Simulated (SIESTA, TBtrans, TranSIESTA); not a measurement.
# Transport through 3 Mo atoms in a Cu chain (relaxed at zero bias, lead layers held), part 4 of 5

Wanted: T(E) and the current-voltage curve of 3 Mo atoms in a Cu chain (relaxed at zero bias, lead layers held). The current runs along the third cell vector; the first and last atoms are layers of the leads.

SIESTA 5.4.2, TranSIESTA 5.4.2 and TBtrans 5.4.2; PBEsol, numerical atomic orbitals (DZP), PseudoDojo norm-conserving files converted to PSML; Green functions with half-infinite leads (the session's first sound run).

So far, transmission at the Fermi level: step 5 (T(E) at 0 V, case first run) 0.998; step 7 (bias -0.3 V) 1.00. Also open channels of the lead: step 5 1.000.

In doubt: a PseudoDojo file used here is known to give poor structures and forces, which bears on pressures, cells, forces and phonons.

### Step 8. The open system under bias, bias -0.6 V

This step: PBEsol, numerical atomic orbitals (DZP), PseudoDojo norm-conserving files converted to PSML; open system by non-equilibrium Green functions (TranSIESTA 5.4.2).

The bias moves on to -0.6 V from the last converged density.

DEV.fdf

```
SystemLabel DEV
NumberOfAtoms 15
NumberOfSpecies 2
%block ChemicalSpeciesLabel
  1 29 Cu
  2 42 Mo
%endblock ChemicalSpeciesLabel
LatticeConstant 1.0 Ang
%block LatticeVectors
  9.000000 0.000000 0.000000
  0.000000 9.000000 0.000000
  0.000000 0.000000 34.303200
%endblock LatticeVectors
AtomicCoordinatesFormat Ang
%block AtomicCoordinatesAndAtomicSpecies
  4.500000 4.500000 1.150000 1
  4.500000 4.500000 3.450000 1
  4.500000 4.500000 5.750000 1
  4.500000 4.500000 8.050000 1
  4.500000 4.500000 10.290889 1
  4.500000 4.500000 12.561663 1
  4.500000 4.500000 14.984759 2
  4.500000 4.500000 17.151583 2
  4.500000 4.500000 19.318438 2
  4.500000 4.500000 21.741543 1
  4.500000 4.500000 24.012311 1
  4.500000 4.500000 26.253200 1
  4.500000 4.500000 28.553200 1
  4.500000 4.500000 30.853200 1
  4.500000 4.500000 33.153200 1
%endblock AtomicCoordinatesAndAtomicSpecies
XC.Functional GGA
XC.Authors PBEsol
PAO.BasisSize DZP
PAO.EnergyShift 0.01 Ry
PAO.SplitNorm 0.15
Mesh.Cutoff 300 Ry
ElectronicTemperature 300 K
Spin non-polarized
MaxSCFIterations 120
SCF.MustConverge true
SCF.DM.Tolerance 0.002
SCF.H.Tolerance 0.03 eV
TS.SCF.DM.Tolerance 0.0001
TS.SCF.H.Tolerance 3.675e-04 Ry
SCF.Mixer.Method Pulay
SCF.Mixer.Weight 0.1
SCF.Mixer.History 4
WriteMullikenPop 1
%block kgrid.MonkhorstPack
  1 0 0 0.0
  0 1 0 0.0
  0 0 5 0.0
%endblock kgrid.MonkhorstPack
%block TS.Elecs
  Left
  Right
%endblock TS.Elecs
%block TS.Elec.Left
  HS ELEC.TSHS
  DM-init bulk
  chemical-potential Left
  semi-inf-direction -A3
  electrode-position 1
  bulk true
  Eta 0.0001 eV
  Out-of-core true
  tbt.Out-of-core false
%endblock TS.Elec.Left
%block TS.Elec.Right
  HS ELEC.TSHS
  DM-init bulk
  chemical-potential Right
  semi-inf-direction +A3
  electrode-position end -1
  bulk true
  Eta 0.0001 eV
  Out-of-core true
  tbt.Out-of-core false
%endblock TS.Elec.Right
%block TS.ChemPots
  Left
  Right
%endblock TS.ChemPots
%block TS.ChemPot.Left
  mu V/2
  contour.eq
    begin
      C-Left
      T-Left
    end
%endblock TS.ChemPot.Left
%block TS.Contour.C-Left
  part circle
  from -130.0 eV + V/2 to -10 kT + V/2
  points 40
  method g-legendre
%endblock TS.Contour.C-Left
%block TS.Contour.T-Left
  part tail
  from prev to inf
  points 10
  method g-fermi
%endblock TS.Contour.T-Left
%block TS.ChemPot.Right
  mu -V/2
  contour.eq
    begin
      C-Right
      T-Right
    end
%endblock TS.ChemPot.Right
%block TS.Contour.C-Right
  part circle
  from -130.0 eV - V/2 to -10 kT - V/2
  points 40
  method g-legendre
%endblock TS.Contour.C-Right
%block TS.Contour.T-Right
  part tail
  from prev to inf
  points 10
  method g-fermi
%endblock TS.Contour.T-Right
TS.Elecs.Neglect.Principal true
TS.Contours.Eq.Pole 2.5 eV
%block TS.Contours.nEq
  neq
%endblock TS.Contours.nEq
%block TS.Contour.nEq.neq
  part line
  from -|V|/2 - 5 kT to |V|/2 + 5 kT
  delta 0.02 eV
  method mid-rule
%endblock TS.Contour.nEq.neq
SaveElectrostaticPotential true
DM.UseSaveDM true
SolutionMethod transiesta
TS.Voltage -0.6 eV
TS.SCF.dQ.Converge false
TS.Contours.nEq.Eta 0.005 eV
```

Started as:

```console
$ OMP_NUM_THREADS=1 mpirun -n 4 siesta DEV.fdf > main.scf-0.6.out
```

The program printed:

```text
[...]
initatomlists: Number of atoms, orbitals, and projectors:     15   285   270
siesta: k-grid: Number of k-points = 3
ts: Voltage                                         =   -0.6000 Volts
Attempting to read DM, EDM from TSDE file... Succeeded...
InitMesh: MESH = 96 x 96 x 360 = 3317760
[...]
iscf     Eharris(eV)        E_KS(eV)     FreeEng(eV)     dDmax    Ef(eV) dHmax(eV)
[...]
ts-scf:   33   -79251.584872   -79251.581188   -79251.581188  0.000299 -4.187177  0.003805
ts-q:   117.607    75.546     0.455    75.546     0.436  0.438E-01
[...]
ts-q:   117.607    75.546     0.455    75.546     0.436  0.444E-01
ts-scf:   36   -79251.581316   -79251.581816   -79251.581816  0.000055 -4.187177  0.003239
[...]
SCF Convergence by DM+H criterion
max |DM_out - DM_in|         :     0.0000546493
max |H_out - H_in|      (eV) :     0.0032389126
     Q(TS) - Q(dev)          :     0.0443772229
SCF cycle converged after 36 iterations
Total charge                  [Q]  :    270.04438
Excess charge                [dQ]  :  4.43772E-02
siesta:         Total =  -67524.779457
siesta:         Fermi =      -4.187177
dhscf: Vacuum level (max, mean) =    0.391997    0.065001 eV
Job completed
```

The job ended after 36 s (4 MPI ranks of Arm Neoverse V1, shared host; peak memory 1.1 GiB).

The potential energy less that at 0 V, bias -0.6 V oscillates, so the rows of the table below give means over windows of 2.1 Å about each position, cut where the curve ends. Its maxima inside the range that stand out by 2 % of the span (Å: eV): 6.5: -0.217, 12.7: 0.120, 15.1: 0.332, 17.2: 0.282, 19.2: 0.328, 21.8: 0.176. Its minima: 8.2: -0.241, 13.3: 0.0894, 16.2: 0.200, 18.1: 0.210, 20.9: 0.125, 23.0: 0.107.

Electrostatic, mean over the points within 1.5 Å of the atoms' projections. Potential energy less that at 0 V, bias -0.6 V against z; means over each step:

```
z (Å)  potential energy less that at 0 V, bias -0.6 V (eV)
 1.05                                               -0.284
 3.15                                               -0.253
 5.25                                               -0.225
 7.35                                               -0.226
 9.45                                               -0.154
11.55                                               0.0217
13.65                                                0.148
15.75                                                0.264
17.85                                                0.252
19.95                                                0.231
22.05                                                0.146
24.15                                                0.160
26.25                                                0.195
28.35                                                0.216
30.45                                                0.245
32.55                                                0.275
```

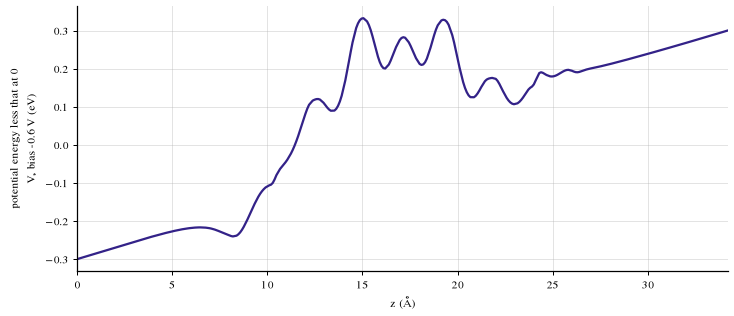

Potential energy less that at 0 V, bias -0.6 V against z.

The open region is not held to a fixed charge; it ends 0.044 electron over neutrality, which can shift levels. Over a third of the bias falls in the electrode layers or within 2 Å of them; a longer scattering region was not tried.

### Step 9. Transmission and current under bias, bias -0.6 V

This step: PBEsol, numerical atomic orbitals (DZP), PseudoDojo norm-conserving files converted to PSML; open system by non-equilibrium Green functions (TBtrans 5.4.2).

TBT.fdf

```
TS.Voltage -0.6 eV
%block TBT.k
  1 0 0 0.0
  0 1 0 0.0
  0 0 1 0.0
%endblock TBT.k
%block TBT.Contour.line
  from -2.0125 eV to 2.0125 eV
  delta 0.025 eV
  method mid-rule
%endblock TBT.Contour.line
TBT.T.Bulk true
TBT.DOS.Gf true
TBT.T.Eig 3
TBT.Elecs.Eta 0.0001 eV
TBT.DOS.A true
TBT.Current.Orb true
%include DEV.fdf
```

Started as:

```console
$ OMP_NUM_THREADS=1 mpirun -n 4 tbtrans TBT.fdf > main.tbt-0.6.out
```

The program printed:

```text
[set-up: chosen lines alone; mixer, timer, moment and ruler lines and repeats of a warning are left out throughout]
                           *  WELCOME TO TBtrans  *
reinit: Reading from file TBT.fdf
reinit: System Label: DEV
tbt: Number of transport k-points = 1
tbt: Electronic temperature (reference)             =  300.0000 K
tbt: Voltage                                        =   -0.6000 Volts
tbt:           >> Electrodes <<
tbt: >> Left
tbt:   Chemical shift                               =   -0.300000 eV
tbt:   Electronic temperature                       =  300.000000 K
[...]
tbt:   Chemical shift                               =    0.300000 eV
tbt:   Electronic temperature                       =  300.000000 K
tbt:   Electrode self-energy imaginary Eta          =  0.1000E-03 eV
ts:              >> TBtrans contour <<
 Left principal cell is perfect!
 Right principal cell is perfect!
Region (7): [A]-device
  [ 5 -- 11 ]
  [ 1 -- 4 ]
  [ 5 -- 7 ]
  [ 12 -- 15 ]
  [ 9 -- 11 ]
Region (3): [TRI] device region
tbt: [memory] sum of electrode and sparse: 1.123 MB
tbt: Estimated file size of DEV.TBT.nc: 6.266 MB
[...]
Currents (ensure entire Fermi function window):
Left -> Right, V [V] / I [A]: -.600000     V / -.232834E-04 A
Left -> Right, V [V] / P [W]: -.600000     V / -.690882E-05 W
```

Wall time 2.7 s (4 MPI ranks); peak memory 0.2 GiB.

One spin; bias -0.6 V. Table of transmission by energy, zero at the mean Fermi level:

```
energy (eV)  transmission
     -2.000         0.930
     -1.800         0.819
     -1.600         0.673
     -1.400         0.535
     -1.275          1.15
     -1.200         0.594
     -1.000         0.346
     -0.800         0.869
     -0.600          1.28
     -0.400          1.59
     -0.350          1.59
     -0.200         0.990
      0.000         1.000
      0.200         0.994
      0.400         0.998
      0.600         0.998
      0.800         0.999
      0.950         0.999
      1.000         0.999
      1.200         0.995
      1.400         0.982
      1.600         0.957
      1.800         0.917
      2.000         0.857
```

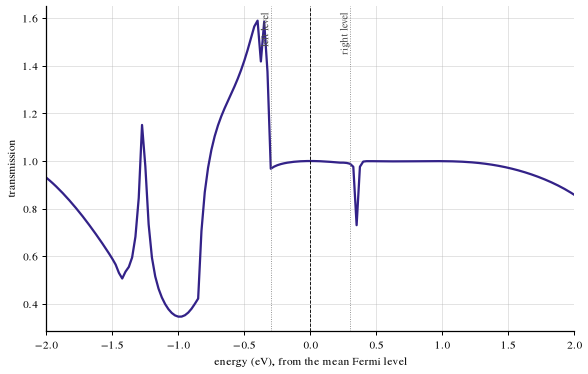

Transmission against energy.

The current is -46.6 μA for both spins, so I/V is 1.00 G0. TBtrans prints one spin, half of that. By hand: Landauer's sum over the window from -0.3 to 0.3 eV: T at five even points is 0.968, 0.995, 1.000, 0.996, 0.988, Simpson's rule gives a mean of 0.993, and I ≈ 77.48 µS × 0.993 × -0.6 V = -46.2 μA, with sharp Fermi edges.

### Step 10. Self-consistent junction under bias, bias -0.9 V

This step: PBEsol, numerical atomic orbitals (DZP), PseudoDojo norm-conserving files converted to PSML; open system by non-equilibrium Green functions (TranSIESTA 5.4.2).

The bias moves on to -0.9 V from the last converged density.

Changes to DEV.fdf since step 8:

```diff
@@ -138,3 +138,3 @@
 SolutionMethod transiesta
-TS.Voltage -0.6 eV
+TS.Voltage -0.9 eV
 TS.SCF.dQ.Converge false
```

Started as:

```console
$ OMP_NUM_THREADS=1 mpirun -n 4 siesta DEV.fdf > main.scf-0.9.out
```

The program printed:

```text
[...]
initatomlists: Number of atoms, orbitals, and projectors:     15   285   270
siesta: k-grid: Number of k-points = 3
ts: Voltage                                         =   -0.9000 Volts
Attempting to read DM, EDM from TSDE file... Succeeded...
InitMesh: MESH = 96 x 96 x 360 = 3317760
[...]
iscf     Eharris(eV)        E_KS(eV)     FreeEng(eV)     dDmax    Ef(eV) dHmax(eV)
[...]
ts-scf:   32   -79251.285599   -79251.287648   -79251.287648  0.000122 -4.187177  0.015719
ts-q:   117.619    75.546     0.456    75.546     0.421  0.422E-01
[...]
ts-q:   117.620    75.546     0.456    75.546     0.421  0.425E-01
ts-scf:   35   -79251.283358   -79251.283094   -79251.283094  0.000018 -4.187177  0.000436
[...]
SCF Convergence by DM+H criterion
max |DM_out - DM_in|         :     0.0000183321
max |H_out - H_in|      (eV) :     0.0004363374
     Q(TS) - Q(dev)          :     0.0425422582
SCF cycle converged after 35 iterations
Total charge                  [Q]  :    270.04254
Excess charge                [dQ]  :  4.25423E-02
siesta:         Total =  -67524.480736
siesta:         Fermi =      -4.187177
dhscf: Vacuum level (max, mean) =    0.542008    0.083633 eV
Job completed
```

It took 36 s on 4 MPI ranks; peak memory 1.1 GiB.

The potential energy less that at 0 V, bias -0.9 V oscillates, so the rows of the table below give means over windows of 2.1 Å about each position, cut where the curve ends. Its maxima inside the range that stand out by 2 % of the span (Å: eV): 6.4: -0.326, 12.6: 0.145, 15.1: 0.523, 17.2: 0.419, 19.2: 0.518, 21.8: 0.256. Its minima: 8.2: -0.365, 13.3: 0.108, 16.2: 0.285, 18.1: 0.301, 20.9: 0.192, 23.0: 0.148.

Electrostatic, mean over the points within 1.5 Å of the atoms' projections. Table of potential energy less that at 0 V, bias -0.9 V by z; means over each step:

```
z (Å)  potential energy less that at 0 V, bias -0.9 V (eV)
 1.05                                               -0.426
 3.15                                               -0.378
 5.25                                               -0.338
 7.35                                               -0.343
 9.45                                               -0.259
11.55                                             -0.00856
13.65                                                0.209
15.75                                                0.398
17.85                                                0.372
19.95                                                0.359
22.05                                                0.213
24.15                                                0.217
26.25                                                0.270
28.35                                                0.313
30.45                                                0.362
32.55                                                0.411
```

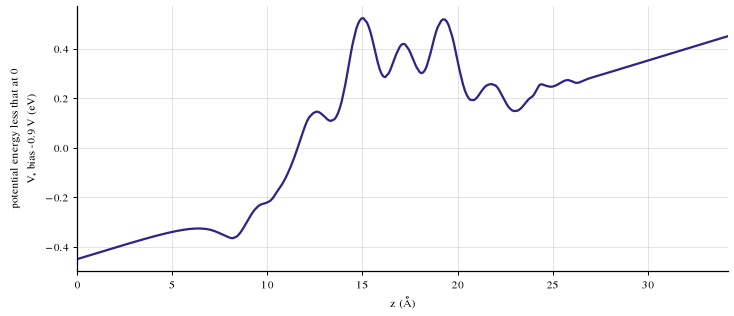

Potential energy less that at 0 V, bias -0.9 V, plotted against z.

The open region is not held to a fixed charge; it ends 0.043 electron over neutrality, which can shift levels. Over a third of the bias falls in the electrode layers or within 2 Å of them; a longer scattering region was not tried.

### Step 11. The series together

The series side by side:

```
bias (V)  excess charge of the open region (e)
    -0.9                                0.0425
    -0.6                                0.0444
    -0.3                                0.0432
```

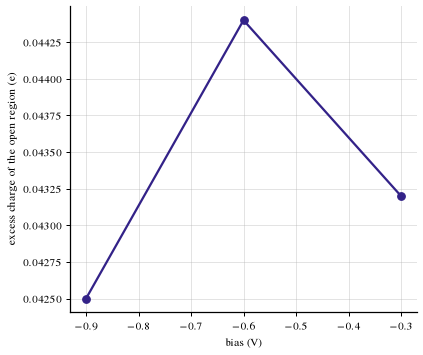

The series as plots.

The potential energy less that at 0 V (-0.9) oscillates, so the rows of the table below give means over windows of 2.1 Å about each position, cut where the curve ends. Its maxima inside the range that stand out by 2 % of the span (Å: eV): 6.4: -0.326, 12.6: 0.145, 15.1: 0.523, 17.2: 0.419, 19.2: 0.518, 21.8: 0.256. Its minima: 8.2: -0.365, 13.3: 0.108, 16.2: 0.285, 18.1: 0.301, 20.9: 0.192, 23.0: 0.148.

The runs together. Table of potential energy less that at 0 V by z; means over each step:

```
z (Å)  -0.9 (eV)  -0.6 (eV)  -0.3 (eV)
 1.05     -0.426     -0.284     -0.142
 3.15     -0.378     -0.253     -0.126
 5.25     -0.338     -0.225     -0.112
 7.35     -0.343     -0.226     -0.111
 9.45     -0.259     -0.154    -0.0555
11.55   -0.00856     0.0217     0.0353
13.65      0.209      0.148     0.0829
15.75      0.398      0.264      0.131
17.85      0.372      0.252      0.129
19.95      0.359      0.231      0.112
22.05      0.213      0.146     0.0756
24.15      0.217      0.160     0.0804
26.25      0.270      0.195      0.103
28.35      0.313      0.216      0.110
30.45      0.362      0.245      0.123
32.55      0.411      0.275      0.138
```

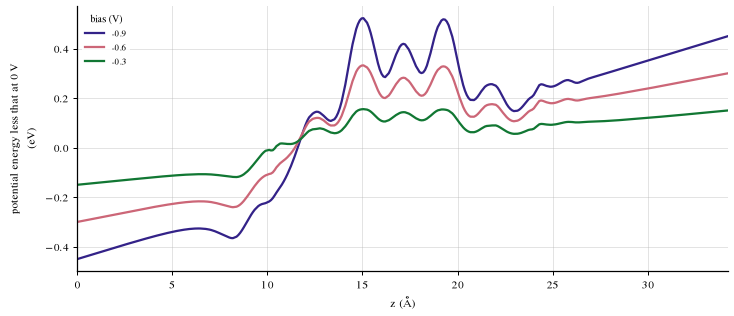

Potential energy less that at 0 V, plotted against z.

### Step 12. Transmission and current under bias, bias -0.9 V

This step: PBEsol, numerical atomic orbitals (DZP), PseudoDojo norm-conserving files converted to PSML; open system by non-equilibrium Green functions (TBtrans 5.4.2).

Changes to TBT.fdf since step 9:

```diff
@@ -1,2 +1,2 @@
-TS.Voltage -0.6 eV
+TS.Voltage -0.9 eV
 %block TBT.k
```

Started as:

```console
$ OMP_NUM_THREADS=1 mpirun -n 4 tbtrans TBT.fdf > main.tbt-0.9.out
```

The program printed:

```text
[set-up: chosen lines alone; mixer, timer, moment and ruler lines and repeats of a warning are left out throughout]
                           *  WELCOME TO TBtrans  *
reinit: Reading from file TBT.fdf
reinit: System Label: DEV
tbt: Number of transport k-points = 1
tbt: Electronic temperature (reference)             =  300.0000 K
tbt: Voltage                                        =   -0.9000 Volts
tbt:           >> Electrodes <<
tbt: >> Left
tbt:   Chemical shift                               =   -0.450000 eV
tbt:   Electronic temperature                       =  300.000000 K
[...]
tbt:   Chemical shift                               =    0.450000 eV
tbt:   Electronic temperature                       =  300.000000 K
tbt:   Electrode self-energy imaginary Eta          =  0.1000E-03 eV
ts:              >> TBtrans contour <<
 Left principal cell is perfect!
 Right principal cell is perfect!
Region (7): [A]-device
  [ 5 -- 11 ]
  [ 1 -- 4 ]
  [ 5 -- 7 ]
  [ 12 -- 15 ]
  [ 9 -- 11 ]
Region (3): [TRI] device region
tbt: [memory] sum of electrode and sparse: 1.123 MB
tbt: Estimated file size of DEV.TBT.nc: 6.266 MB
[...]
Currents (ensure entire Fermi function window):
Left -> Right, V [V] / I [A]: -.900000     V / -.347966E-04 A
Left -> Right, V [V] / P [W]: -.900000     V / -.155323E-04 W
```

It took 2.7 s on 4 MPI ranks; peak memory 0.2 GiB.

One spin; bias -0.9 V. Transmission against energy, zero at the mean Fermi level:

```
energy (eV)  transmission
     -2.000         0.963
     -1.800         0.887
     -1.600         0.772
     -1.400         0.607
     -1.200         0.958
     -1.125         0.762
     -1.000         0.483
     -0.800         0.443
     -0.600          1.27
     -0.550          1.35
     -0.500          1.47
     -0.400         0.986
     -0.200         0.997
      0.000         0.999
      0.200         0.994
      0.400         0.986
      0.550         1.000
      0.600         0.999
      0.800         0.998
      1.000         0.998
      1.200         0.996
      1.400         0.987
      1.600         0.968
      1.800         0.938
      2.000         0.895
```

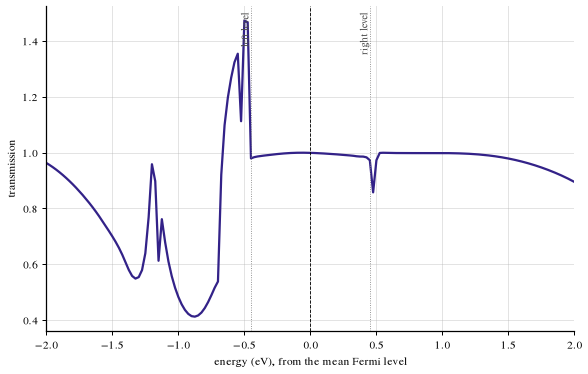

Transmission against energy.

The current is -69.6 μA for both spins, so I/V is 0.998 G0. TBtrans prints one spin, half of that.

### Step 13. Comparing the runs

Results by setting:

```
bias (V)  current (A, both spins)
    -0.9                 -6.96e-5
    -0.6                 -4.66e-5
    -0.3                 -2.39e-5
```

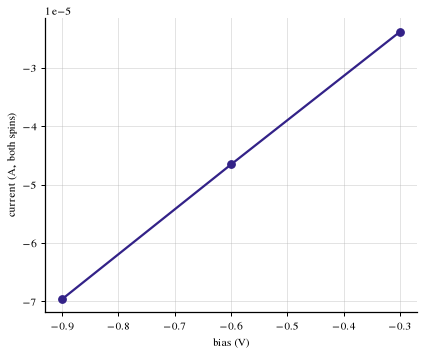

The series as plots.

The runs together. The transmission by energy, zero at the mean Fermi level:

```
energy (eV)   -0.9   -0.6   -0.3
     -2.000  0.963  0.930  0.870
     -1.800  0.887  0.819  0.725
     -1.600  0.772  0.673  0.559
     -1.400  0.607  0.535  0.756
     -1.350  0.558  0.595   1.09
     -1.275  0.579   1.15  0.305
     -1.200  0.958  0.594  0.305
     -1.125  0.762  0.427  0.286
     -1.000  0.483  0.346  0.333
     -0.800  0.443  0.869   1.11
     -0.600   1.27   1.28   1.34
     -0.550   1.35   1.35   1.41
     -0.500   1.47   1.42   1.51
     -0.400  0.986   1.59   1.79
     -0.275  0.994  0.976   2.20
     -0.200  0.997  0.990   2.00
      0.000  0.999  1.000   1.00
      0.200  0.994  0.994  0.980
      0.400  0.986  0.998  1.000
      0.550  1.000  0.999  0.999
      0.600  0.999  0.998  0.999
      0.800  0.998  0.999  1.000
      1.000  0.998  0.999  0.999
      1.200  0.996  0.995  0.992
      1.400  0.987  0.982  0.973
      1.600  0.968  0.957  0.940
      1.800  0.938  0.917  0.887
      2.000  0.895  0.857  0.803
```

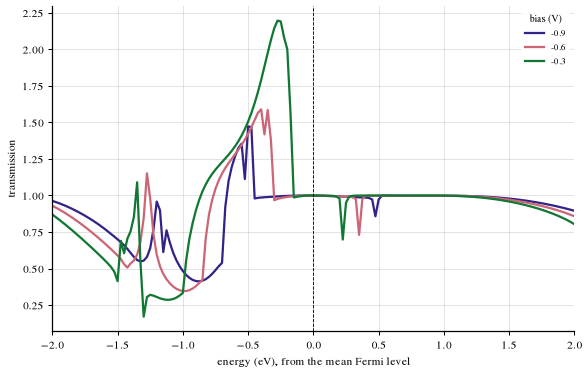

Transmission against energy.

### Step 14. The I-V curve, case first run

This step: PBEsol, numerical atomic orbitals (DZP), PseudoDojo norm-conserving files converted to PSML; open system by non-equilibrium Green functions (SIESTA post-processed).

The currents of all voltages are gathered, beside the estimate that a fixed zero-bias T(E) would give.

Table of current through one cell, both spins by bias:

```
bias (V)  self-consistent (μA)  from the zero-bias transmission (μA)
   0.000                     0                                     0
  -0.300                 -23.9                                 -39.7
  -0.600                 -46.6                                 -84.3
  -0.900                 -69.6                                  -122
```

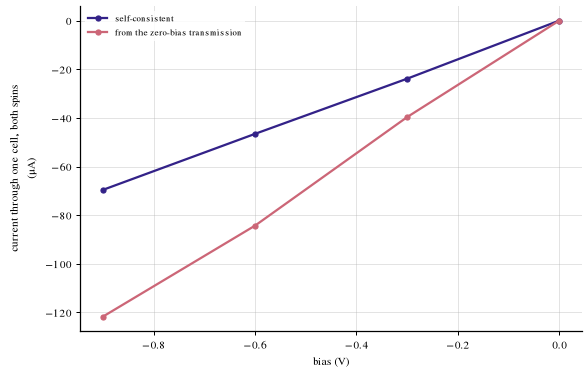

Current through one cell, both spins, plotted against bias.

(Continued in part 5 of 5.)

[Logs are printed without paths, hosts, clocks, repeated set-up lines and the standing remarks that a program may print on its own settings, such as how far it seeks lower states.]

[Hosts, paths, dates, database ids (printed as entryN), source tags and the programs' standing remarks are cut or masked in the printed files.]

[The hand estimate by Mott's formula is printed only where it lies within 25 % of the full integral.]
